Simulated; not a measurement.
# The band structure of WSi₂As₄ monolayer in an electric field

WSi₂As₄ monolayer, with a = 3.564 Å in the plane. A PBE calculation by the program (a plane-wave cutoff of 420 eV and 18 × 18 × 1 k-points). The field stands at right angles to the layer. Each panel has its zero at its own valence-band top.

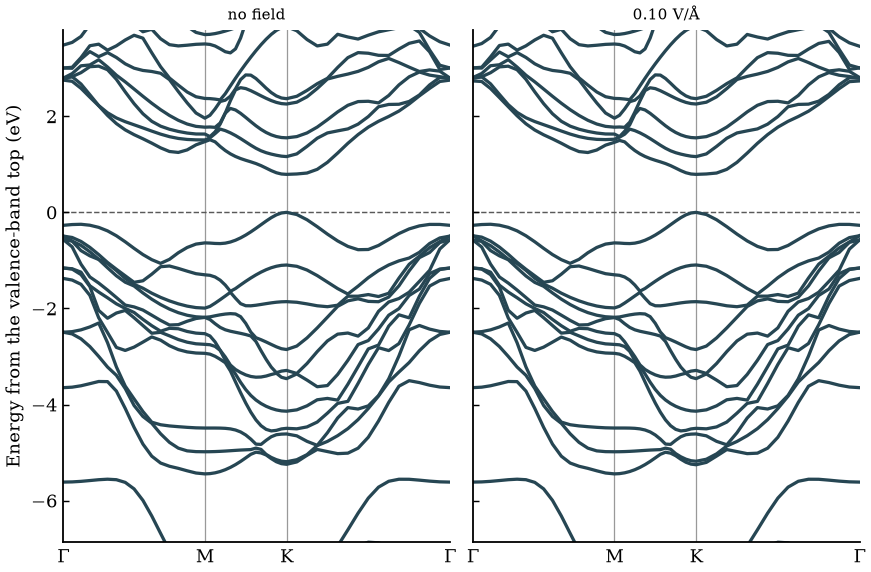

| field | gap on the path (eV) | smallest vertical gap (eV) | valence top | conduction bottom |
| --- | --- | --- | --- | --- |
| no field | 0.79 | 0.79 | K | K |
| 0.10 V/Å | 0.79 | 0.79 | K | K |

The gap on this path changes by less than 0.01 eV. Spin–orbit coupling is left out.

What the underlying runs cost (PBE-D3(BJ), Si2As4W, 7 atoms, k-mesh 18×18×1, cutoff 420 eV), all on 4 threads of Arm Neoverse V2, shared host:

| run | wall time |
| --- | --- |
| SCF, bands and DOS | 26 s |
| SCF and bands | 27 s |
